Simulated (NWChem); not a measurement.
Single-point calculation, with input and output: AlNH2F

System: AlNH2F, multiplicity 2.
Method: B3LYP/6-31G*, UKS (NWChem 7.3.0).

The geometry comes from this level: PBE0-D4/def2-TZVP.

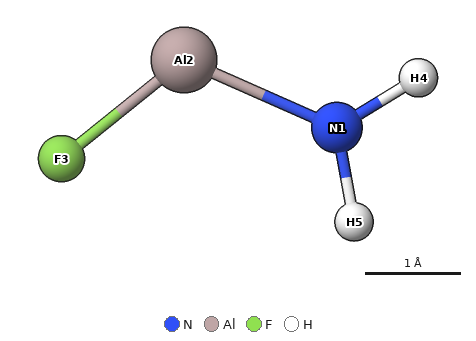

*The input geometry (ball-and-stick view, seen on its broad side; atoms are numbered from 1 in the order of the input). Sticks mark near contacts.*

Bond lengths as drawn: Al–F 1.66 Å, Al–N 1.77 Å and H–N 1.01 Å.

## Input file
```
start struct
title "AlFH2N"
memory 2200 mb
charge 0
geometry units au noautosym nocenter noautoz
N     -0.72697764     0.94297334    -0.49850975
Al     1.19430691    -0.53441455     1.79429496
F      2.32190649    -3.37656264     1.11493841
H     -1.51990672     2.66130130    -0.30745844
H     -1.17484273     0.16742973    -2.18149984
end
basis "ao basis" spherical bse
* library 6-31G*
end
dft
xc b3lyp
mult 2
grid fine
convergence energy 1e-06
maxiter 100
mulliken
noprint "final vectors analysis"
end
task dft energy
```

Hardware: 1 thread of Intel Xeon (Sapphire Rapids), 16 GiB of memory available, shared host.

Run as:
```bash
nwchem struct.nw > struct.out
```

## What the program printed
```
Northwest Computational Chemistry Package (NWChem) 7.3.0
             --------------------------------------------------------

           Job information
           ---------------

    nwchem branch   = 7.3.0
    use scalapack   = T
    input           = struct.nw
    prefix          = struct.
    data base       = ./struct.db
    status          = startup
    nproc           =        1

           Memory information
           ------------------

    heap     =     72089600 doubles =      550.0 Mbytes
    stack    =     72089597 doubles =      550.0 Mbytes
    global   =    144179200 doubles =     1100.0 Mbytes (distinct from heap & stack)
    total    =    288358397 doubles =     2200.0 Mbytes
    verify   = yes
    hardfail = no

           Directory information
           ---------------------

  0 permanent = .
  0 scratch   = .

                                NWChem Input Module
                                -------------------

                                      AlFH2N
                                      ------

                             Geometry "geometry" -> ""
                             -------------------------

 Output coordinates in a.u. (scale by  1.000000000 to convert to a.u.)

  No.       Tag          Charge          X              Y              Z
 ---- ---------------- ---------- -------------- -------------- --------------
    1 N                    7.0000    -0.72697764     0.94297334    -0.49850975
    2 Al                  13.0000     1.19430691    -0.53441455     1.79429496
    3 F                    9.0000     2.32190649    -3.37656264     1.11493841
    4 H                    1.0000    -1.51990672     2.66130130    -0.30745844
    5 H                    1.0000    -1.17484273     0.16742973    -2.18149984

      Atomic Mass
      -----------

      N                 14.003070
      Al                26.981540
      F                 18.998400
      H                  1.007825

 Effective nuclear repulsion energy (a.u.)      91.9863945180

            Nuclear Dipole moment (a.u.)
            ----------------------------
        X                 Y               Z
 ---------------- ---------------- ----------------
    28.6395553100   -27.9069085000    27.3817536400

            XYZ format geometry
            -------------------
     5
 geometry
 N                    -0.38470003     0.49900004    -0.26380002
 Al                    0.63200005    -0.28280002     0.94950007
 F                     1.22870009    -1.78680013     0.59000004
 H                    -0.80430006     1.40830010    -0.16270001
 H                    -0.62170004     0.08860000    -1.15440008

 ==============================================================================
                                internuclear distances
 ------------------------------------------------------------------------------
       center one      |      center two      | atomic units |       a.u.
 ------------------------------------------------------------------------------
    2 Al               |   1 N                |     3.33631  |     3.33631
    3 F                |   2 Al               |     3.13222  |     3.13222
    4 H                |   1 N                |     1.90207  |     1.90207
    5 H                |   1 N                |     1.90644  |     1.90644
 ------------------------------------------------------------------------------
                         number of included internuclear distances:          4
 ==============================================================================

 ==============================================================================
                                 internuclear angles
 ------------------------------------------------------------------------------
        center 1       |       center 2       |       center 3       |  degrees
 ------------------------------------------------------------------------------
    2 Al               |   1 N                |   4 H                |   124.83
    2 Al               |   1 N                |   5 H                |   124.18
    4 H                |   1 N                |   5 H                |   110.99
    1 N                |   2 Al               |   3 F                |   117.39
 ------------------------------------------------------------------------------
                            number of included internuclear angles:          4
 ==============================================================================

 Summary of "ao basis" -> "" (spherical)
 ------------------------------------------------------------------------------
       Tag                 Description            Shells   Functions and Types
 ---------------- ------------------------------  ------  ---------------------
 *                           6-31G*                   on all atoms

                                 NWChem DFT Module
                                 -----------------

                                      AlFH2N

                      Basis "ao basis" -> "ao basis" (spherical)
                      -----
  [basis functions not shown]

 Summary of "ao basis" -> "ao basis" (spherical)
 ------------------------------------------------------------------------------
       Tag                 Description            Shells   Functions and Types
 ---------------- ------------------------------  ------  ---------------------
 N                           6-31G*                  6       14   3s2p1d
 Al                          6-31G*                  8       18   4s3p1d
 F                           6-31G*                  6       14   3s2p1d
 H                           6-31G*                  2        2   2s

 Summary of "ao basis" -> "ao basis" (spherical)
 ------------------------------------------------------------------------------
       Tag                 Description            Shells   Functions and Types
 ---------------- ------------------------------  ------  ---------------------
 N                           6-31G*                  6       14   3s2p1d
 Al                          6-31G*                  8       18   4s3p1d
 F                           6-31G*                  6       14   3s2p1d
 H                           6-31G*                  2        2   2s

  Caching 1-el integrals

            General Information
            -------------------
          SCF calculation type: DFT
          Wavefunction type:  spin polarized.
          No. of atoms     :     5
          No. of electrons :    31
           Alpha electrons :    16
            Beta electrons :    15
          Charge           :     0
          Spin multiplicity:     2
          Use of symmetry is: off; symmetry adaption is: off
          Maximum number of iterations: 100
          AO basis - number of functions:    50
                     number of shells:    24
          Convergence on energy requested:  1.00D-06
          Convergence on density requested:  1.00D-05
          Convergence on gradient requested:  5.00D-04

              XC Information
              --------------
                         B3LYP Method XC Potential
                     Hartree-Fock (Exact) Exchange  0.200
                        Slater Exchange Functional  0.800 local
                    Becke 1988 Exchange Functional  0.720 non-local
              Lee-Yang-Parr Correlation Functional  0.810
                  VWN I RPA Correlation Functional  0.190 local

             Grid Information
             ----------------
          Grid used for XC integration:  fine
          Radial quadrature: Mura-Knowles
          Angular quadrature: Lebedev.
          Tag              B.-S. Rad. Rad. Pts. Rad. Cut. Ang. Pts.
          ---              ---------- --------- --------- ---------
          N                   0.65       70           8.0       590
          Al                  1.25      123           8.0       770
          F                   0.50       70          10.0       590
          H                   0.35       60          10.0       590
          Grid pruning is: on
          Number of quadrature shells:   383
          Spatial weights used:  Erf1

          Convergence Information
          -----------------------
          Convergence aids based upon iterative change in
          total energy or number of iterations.
          Levelshifting, if invoked, occurs when the
          HOMO/LUMO gap drops below (HL_TOL):  1.00D-02
          DIIS, if invoked, will attempt to extrapolate
          using up to (NFOCK): 10 stored Fock matrices.

                    Damping( 0%)  Levelshifting(0.5)       DIIS
                  --------------- ------------------- ---------------
          dE  on:    start            ASAP                start
          dE off:    2 iters        100 iters           100 iters

      Screening Tolerance Information
      -------------------------------
          Density screening/tol_rho:  1.00D-10
          AO Gaussian exp screening on grid/accAOfunc:  14
          CD Gaussian exp screening on grid/accCDfunc:  20
          XC Gaussian exp screening on grid/accXCfunc:  20
          Schwarz screening/accCoul:  1.00D-08

      Superposition of Atomic Density Guess
      -------------------------------------

 Sum of atomic energies:        -396.52118598

      Non-variational initial energy
      ------------------------------

 Total energy =    -397.063509
 1-e energy   =    -732.944204
 2-e energy   =     243.894300
 HOMO         =      -0.176107
 LUMO         =       0.041530

   Time after variat. SCF:      0.2

     ---------------------------------------------
      Total Density - Mulliken Population Analysis
     ---------------------------------------------

    Atom       Charge   Shell Charges
 -----------   ------   -------------------------------------------------------
    1 N    7     8.29   2.00  0.83  2.71  0.80  1.94  0.01
    2 Al  13    11.87   2.00  2.00  5.97  0.71  0.44  0.50  0.11  0.13
    3 F    9     9.73   2.00  0.96  3.52  1.01  2.23  0.01
    4 H    1     0.55   0.41  0.15
    5 H    1     0.56   0.41  0.15

     --------------------------------------------
      Spin Density - Mulliken Population Analysis
     --------------------------------------------

    Atom       Charge   Shell Charges
 -----------   ------   -------------------------------------------------------
    1 N    7     0.09   0.00  0.03  0.05 -0.00  0.01  0.00
    2 Al  13     0.86   0.00  0.00  0.00  0.27  0.11  0.43  0.04  0.01
    3 F    9     0.03   0.00  0.01  0.03 -0.01  0.00  0.00
    4 H    1     0.01   0.00  0.01
    5 H    1     0.02   0.01  0.01
   Time prior to 1st pass:      0.2

 Grid_pts file          = ./struct.gridpts.0
 Record size in doubles =  12289        No. of grid_pts per rec  =   3070
 Max. records in memory =    107        Max. recs in file   = *********

           Memory utilization after 1st SCF pass:
           Heap Space remaining (MW):       37.22            37217224
          Stack Space remaining (MW):       72.09            72089004

   convergence    iter        energy       DeltaE   RMS-Dens  Diis-err    time
 ---------------- ----- ----------------- --------- --------- ---------  ------
 d= 0,ls=0.0,diis     1   -398.1929403638 -4.90D+02  1.51D-02  1.84D-01     0.9
                                                     1.19D-02  1.75D-01
 d= 0,ls=0.0,diis     2   -398.0786988525  1.14D-01  6.91D-03  5.42D-01     1.5
                                                     7.14D-03  5.43D-01
 d= 0,ls=0.0,diis     3   -398.2836024141 -2.05D-01  9.33D-04  2.99D-03     2.1
                                                     8.70D-04  3.06D-03
 d= 0,ls=0.0,diis     4   -398.2838027961 -2.00D-04  5.77D-04  2.45D-03     2.7
                                                     4.85D-04  2.26D-03
 d= 0,ls=0.0,diis     5   -398.2848252666 -1.02D-03  1.32D-04  4.61D-05     3.5
                                                     1.07D-04  5.16D-05
  Resetting Diis
 d= 0,ls=0.0,diis     6   -398.2848537306 -2.85D-05  5.04D-05  1.22D-06     4.2
                                                     2.81D-05  9.99D-07
 d= 0,ls=0.0,diis     7   -398.2848552634 -1.53D-06  6.72D-06  7.85D-08     5.1
                                                     9.60D-06  7.60D-08
 d= 0,ls=0.0,diis     8   -398.2848553342 -7.08D-08  3.88D-06  4.49D-08     6.1
                                                     2.83D-06  3.88D-08

         Total DFT energy =     -398.284855334215
      One electron energy =     -736.013846350999
           Coulomb energy =      282.662511054321
    Exchange-Corr. energy =      -36.919914555515
 Nuclear repulsion energy =       91.986394517979

 Numeric. integr. density =       31.000000173107

     Total iterative time =      5.8s

     ---------------------------------------------
      Total Density - Mulliken Population Analysis
     ---------------------------------------------

    Atom       Charge   Shell Charges
 -----------   ------   -------------------------------------------------------
    1 N    7     7.87   2.00  0.77  2.52  0.82  1.74  0.01
    2 Al  13    12.34   2.00  2.00  5.97  0.73  0.88  0.33  0.22  0.21
    3 F    9     9.46   2.00  0.92  3.31  1.04  2.18  0.01
    4 H    1     0.67   0.50  0.16
    5 H    1     0.67   0.50  0.17

     --------------------------------------------
      Spin Density - Mulliken Population Analysis
     --------------------------------------------

    Atom       Charge   Shell Charges
 -----------   ------   -------------------------------------------------------
    1 N    7     0.04   0.00  0.02  0.03 -0.00 -0.01  0.00
    2 Al  13     0.91   0.00  0.00  0.00  0.25  0.26  0.31  0.07  0.02
    3 F    9     0.04   0.00  0.00  0.04 -0.00  0.00  0.00
    4 H    1    -0.00  -0.00 -0.00
    5 H    1     0.02   0.01  0.01

     -------------------------------------------
      Total Density - Lowdin Population Analysis
     -------------------------------------------

    Atom       Charge   Shell Charges
 -----------   ------   -------------------------------------------------------
    1 N    7     7.59   1.99  0.70  2.36  0.57  1.95  0.03
    2 Al  13    12.66   2.00  1.97  5.88  0.60  0.99  0.42  0.40  0.40
    3 F    9     9.25   1.99  0.92  3.19  0.84  2.29  0.01
    4 H    1     0.75   0.47  0.28
    5 H    1     0.75   0.47  0.28

     ------------------------------------------
      Spin Density - Lowdin Population Analysis
     ------------------------------------------

    Atom       Charge   Shell Charges
 -----------   ------   -------------------------------------------------------
    1 N    7     0.05   0.00  0.02  0.03  0.00 -0.01  0.00
    2 Al  13     0.89   0.00  0.01  0.01  0.21  0.26  0.27  0.10  0.04
    3 F    9     0.05   0.00  0.00  0.04 -0.00  0.00  0.00
    4 H    1     0.00  -0.00  0.00
    5 H    1     0.01   0.01  0.01

   alpha - beta orbital overlaps
   -----------------------------

   alpha      1      2      3      4      5      6      7      8      9     10
    beta      1      2      3      4      5      7      6      8      9     10
 overlap   1.000  1.000  1.000  1.000  1.000  0.732  0.732  1.000  1.000  0.999

   alpha     11     12     13     14     15     16     17     18     19     20
    beta     11     12     13     14     15     16     17     19     18     20
 overlap   0.995  0.999  1.000  0.996  1.000  0.988  0.996  0.745  0.742  0.950

   alpha     21     22     23     24     25     26     27     28     29     30
    beta     21     22     23     24     25     26     27     28     29     30
 overlap   0.941  0.928  0.996  0.991  0.996  0.993  0.997  1.000  0.726  0.726

   alpha     31     32     33     34     35     36     37     38     39     40
    beta     31     32     33     34     35     36     37     38     39     40
 overlap   1.000  0.996  0.997  0.995  0.997  1.000  1.000  0.995  0.995  1.000

   alpha     41     42     43     44     45     46     47     48     49     50
    beta     41     42     43     44     45     46     47     48     49     50
 overlap   1.000  1.000  1.000  1.000  1.000  1.000  1.000  1.000  1.000  1.000

     --------------------------
     Expectation value of S2:
     --------------------------
      <S2> =      0.7513 (Exact =     0.7500)

 center of mass
 --------------
 x =   1.02326394 y =  -1.00829966 z =   0.96946911

 moments of inertia (a.u.)
 ------------------
         241.479901811682         116.076434181357         -53.627164930592
         116.076434181357         147.697964780391          44.565719328899
         -53.627164930592          44.565719328899         268.009322575892

     Multipole analysis of the density
     ---------------------------------

     L   x y z        total         alpha         beta         nuclear
     -   - - -        -----         -----         ----         -------
     0   0 0 0     -0.000000    -16.000000    -15.000000     31.000000

     1   1 0 0     -0.444383    -15.271677    -13.812261     28.639555
     1   0 1 0      0.741013     14.305722     14.342199    -27.906909
     1   0 0 1     -0.120833    -15.203824    -12.298762     27.381754

     2   2 0 0    -17.690600    -48.509115    -43.635377     74.453892
     2   1 1 0      1.366778     44.615199     44.649736    -87.898156
     2   1 0 1      0.262301    -30.417628    -26.044386     56.724315
     2   0 2 0    -19.201442    -70.740272    -68.119482    119.658312
     2   0 1 1      0.547550     25.674406     25.694801    -50.821657
     2   0 0 2    -16.026175    -43.471767    -32.188680     59.634272

 Task  times  cpu:        6.0s     wall:        6.0s
 Total times  cpu:        6.1s     wall:        6.1s
```

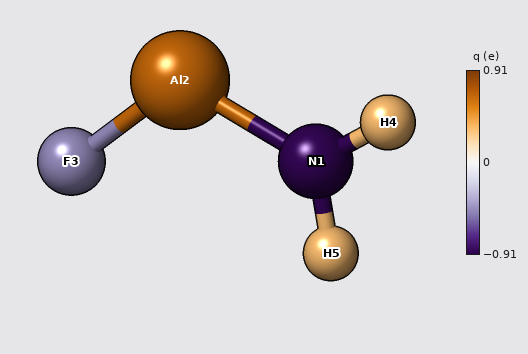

*Mulliken charges, as the colour of each atom (ball-and-stick view, seen at a tilt; atoms are numbered from 1 in the order of the input).*

By element: N −0.87, Al +0.66, F −0.46 and H +0.33 e.

## Key numbers

- outcome: converged
- total energy: −398.284855 hartree
- basis functions: 50
- ⟨S²⟩: 0.751
- dipole moment: 2.22 D
- wall time: 6.9 s
- peak memory: 0.11 GiB
